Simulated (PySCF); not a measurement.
## C$_{4}$H$_{6}$F$_{2}$Se: a changed input and its effect

System: C$_{4}$H$_{6}$F$_{2}$Se, SMILES C=CC(F)(F)[Se]C.
Method of the first run: GIAO PBE0/pcSseg-1 NMR shielding, non-relativistic, gas phase (PySCF 2.14.0).

The geometry comes from this level: GFN2-xTB. Text and figures count atoms from 1; the logs count them from 0 in places.

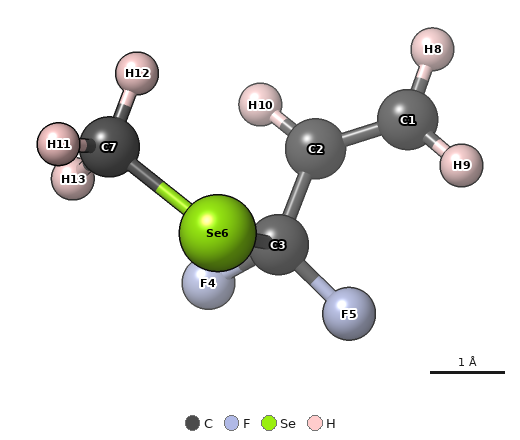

Fig. 1: The structure (ball-and-stick view, seen at a tilt; atoms are numbered from 1 in the order of the input). Bond lengths as drawn: C–C 1.32 to 1.49 Å, C–F 1.35 to 1.36 Å, C–H 1.08 to 1.09 Å and C–Se 1.96 to 2.02 Å.

## Input file, the first run
```
{"job": {"kind": "nmr", "xc": "PBE0", "basis": "pcSseg-1"}, "charge": 0, "multiplicity": 1}
C     -2.167987     0.539358     0.223111
C     -1.145222    -0.239101    -0.083306
C     -0.298084    -0.027187    -1.285142
F      0.137990    -1.202309    -1.800805
F     -0.938399     0.612437    -2.283649
Se     1.336221     1.084921    -0.887940
C      2.160213    -0.192464     0.342750
H     -2.756380     0.371661     1.107635
H     -2.454522     1.364069    -0.407882
H     -0.842264    -1.077670     0.526726
H      3.175930     0.151782     0.515101
H      1.611311    -0.212077     1.280995
H      2.176805    -1.172933    -0.126571
```

The first line tells a small driver script what to run in PySCF; the rest is the geometry in Å.

Launched with:
```bash
OMP_NUM_THREADS=1 python <driver script> task.json out
```

Hardware: 1 CPU thread, shared host.

## Output (the first run)
```
coarse grid: 53488 points
cycle   1  E = -2756.1777967334  dE = -1.979e-01  |g| = 9.754e-01  |ddm| = 3.309e+00
cycle   2  E = -2756.0558255921  dE =  1.220e-01  |g| = 1.199e+00  |ddm| = 1.071e+00
cycle   3  E = -2756.2784941541  dE = -2.227e-01  |g| = 2.267e-01  |ddm| = 7.926e-01
cycle   4  E = -2756.2871250265  dE = -8.631e-03  |g| = 7.660e-02  |ddm| = 2.013e-01
cycle   5  E = -2756.2883139592  dE = -1.189e-03  |g| = 2.246e-02  |ddm| = 7.131e-02
cycle   6  E = -2756.2884276410  dE = -1.137e-04  |g| = 4.286e-03  |ddm| = 1.924e-02
cycle   7  E = -2756.2884317790  dE = -4.138e-06  |g| = 1.177e-03  |ddm| = 5.053e-03
final grid: 113352 points
cycle   8  E = -2756.2884459723  dE =  9.886e-08  |g| = 1.540e-03  |ddm| = 3.495e-03
cycle   9  E = -2756.2884455683  dE =  4.040e-07  |g| = 2.201e-03  |ddm| = 3.249e-03
cycle  10  E = -2756.2884464649  dE = -8.966e-07  |g| = 1.581e-04  |ddm| = 1.762e-03
cycle  11  E = -2756.2884464709  dE = -5.955e-09  |g| = 3.651e-05  |ddm| = 1.787e-04
cycle  12  E = -2756.2884464710  dE = -1.619e-10  |g| = 5.177e-06  |ddm| = 2.339e-05
converged SCF energy = -2756.2884464710

GIAO shielding tensors (ppm)
atom      isotropic    diamagn.    paramagn.     s11        s22        s33       span
  0 C       61.526     252.438    -190.912    -52.127     59.741    176.964    229.091
  1 C       43.503     257.856    -214.353    -77.604     63.768    144.346    221.950
  2 C       48.015     241.018    -193.002     30.531     54.726     58.790     28.259
  3 F      266.769     474.338    -207.569    198.295    282.111    319.900    121.604
  4 F      276.547     471.738    -195.191    204.719    298.908    326.013    121.294
  5 Se    1216.797    2999.005   -1782.208    357.631   1268.254   2024.507   1666.876
  6 C      172.492     248.446     -75.955    154.776    173.421    189.278     34.502
  7 H       25.935      29.150      -3.215     23.319     25.142     29.344      6.025
  8 H       25.688      29.951      -4.263     21.642     24.543     30.879      9.236
  9 H       25.000      32.218      -7.218     21.809     24.215     28.976      7.167
 10 H       29.782      28.168       1.614     24.301     26.358     38.689     14.388
 11 H       29.155      30.416      -1.261     23.360     27.285     36.819     13.459
 12 H       29.116      29.576      -0.460     23.210     27.828     36.309     13.098
```

For the second run the input was changed thus:
```diff
+"pop": true
+"scf": {"guess": "atom"}
+"grid": 1
```

What does this change do to the results?

The energy of the second run is 0.01 kcal/mol higher, which comes mainly from the change of cutoff or grids; a solver setting shouldn't move a converged energy. Of all shieldings, the largest change is that of Se6, by +0.1 ppm. The SCF takes 11 iterations against 12.

## Output (the second run)
```
final grid: 53488 points
cycle   1  E = -2756.0237535255  dE =  1.620e+00  |g| = 1.081e+00  |ddm| = 3.449e+00
cycle   2  E = -2755.9223095173  dE =  1.014e-01  |g| = 1.225e+00  |ddm| = 1.617e+00
cycle   3  E = -2756.2836705660  dE = -3.614e-01  |g| = 1.431e-01  |ddm| = 1.038e+00
cycle   4  E = -2756.2876184761  dE = -3.948e-03  |g| = 6.090e-02  |ddm| = 1.887e-01
cycle   5  E = -2756.2883184030  dE = -6.999e-04  |g| = 2.172e-02  |ddm| = 5.772e-02
cycle   6  E = -2756.2884243147  dE = -1.059e-04  |g| = 5.950e-03  |ddm| = 2.395e-02
cycle   7  E = -2756.2884316185  dE = -7.304e-06  |g| = 1.522e-03  |ddm| = 5.206e-03
cycle   8  E = -2756.2884320634  dE = -4.449e-07  |g| = 5.068e-04  |ddm| = 1.448e-03
cycle   9  E = -2756.2884321133  dE = -4.989e-08  |g| = 1.333e-04  |ddm| = 5.281e-04
cycle  10  E = -2756.2884321172  dE = -3.860e-09  |g| = 4.135e-05  |ddm| = 1.584e-04
cycle  11  E = -2756.2884321176  dE = -4.061e-10  |g| = 1.176e-05  |ddm| = 4.955e-05
converged SCF energy = -2756.2884321176

GIAO shielding tensors (ppm)
atom      isotropic    diamagn.    paramagn.     s11        s22        s33       span
  0 C       61.522     252.442    -190.919    -52.129     59.735    176.961    229.089
  1 C       43.494     257.839    -214.345    -77.617     63.766    144.334    221.951
  2 C       48.016     241.023    -193.008     30.524     54.727     58.796     28.272
  3 F      266.746     474.338    -207.592    198.290    282.059    319.890    121.600
  4 F      276.535     471.738    -195.203    204.692    298.913    326.001    121.309
  5 Se    1216.910    2999.005   -1782.096    357.729   1268.448   2024.552   1666.824
  6 C      172.485     248.443     -75.958    154.782    173.408    189.266     34.483
  7 H       25.935      29.151      -3.216     23.320     25.141     29.344      6.024
  8 H       25.688      29.951      -4.262     21.642     24.544     30.879      9.237
  9 H       25.000      32.218      -7.218     21.809     24.215     28.976      7.167
 10 H       29.782      28.168       1.615     24.301     26.358     38.688     14.388
 11 H       29.155      30.416      -1.261     23.360     27.285     36.820     13.459
 12 H       29.115      29.575      -0.460     23.209     27.828     36.308     13.099
```

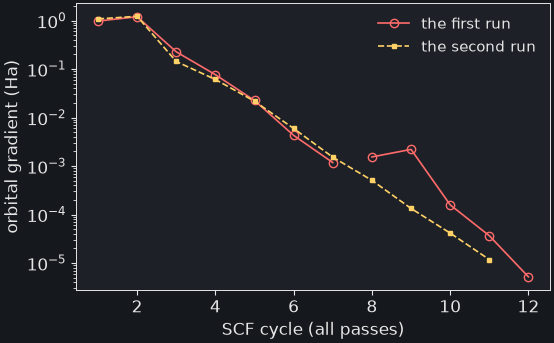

Fig. 2: Convergence of the two runs: orbital gradient against the SCF cycle. A break in a curve parts two SCF passes (coarse and final grid). The first run takes 12 cycles in all, and the second run takes 11.

## The two runs side by side

```csv
quantity,the first run,the second run
outcome,converged,converged
total energy (hartree),−2756.288446,−2756.288432
HOMO (eV),−6.47,−6.47
LUMO (eV),−1.02,−1.02
dipole moment (D),2.74,2.74
shielding of C1 (ppm),61.5,61.5
shielding of C2 (ppm),43.5,43.5
shielding of F4 (ppm),266.8,266.7
shielding of F5 (ppm),276.5,276.5
shielding of Se6 (ppm),1216.8,1216.9
shielding of C7 (ppm),172.5,172.5
shielding of H12 (ppm),29.2,29.2
SCF iterations,12,11
basis functions,173,173
wall time (shared host),25 s,20 s
```

For both runs: Spin–orbit coupling is left out, which matters for the heavy atoms.

Hardware for the timed runs behind this: one thread of Arm Neoverse V1. The machines were shared with other jobs.
